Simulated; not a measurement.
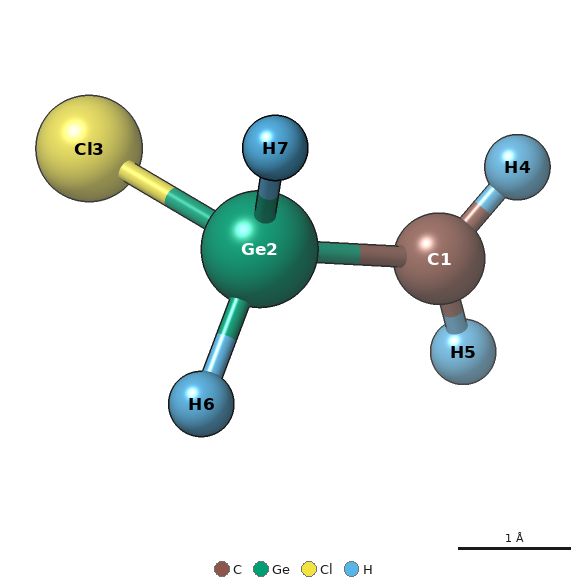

Orthographic view. Atoms fade into the background with distance from the viewer. State: neutral, doublet. Computed geometry: PBE0-D4/def2-TZVP optimisation.

Write a Z-matrix (Å, degrees) in the order of the atom numbers, with these reference atoms: 2 to 1; 3 to 2, 1; 4 to 1, 2, 3; 5 to 1, 4, 2; 6 to 2, 1, 4; 7 to 2, 6, 1.

```
C  
Ge   1   1.911
Cl   2   2.170   1   108.2
H    1   1.084   2   121.7   3    87.8
H    1   1.084   4   116.5   2   174.9
H    2   1.533   1   112.1   4  -155.9
H    2   1.533   6   112.4   1  -127.2
```

Cost: the PBE0-D4/def2-TZVP relaxation behind this (7 atoms in its input) took 16 s (wall time) on 4 threads of AMD EPYC 7B13. The host was shared with other jobs. The program was a development build.
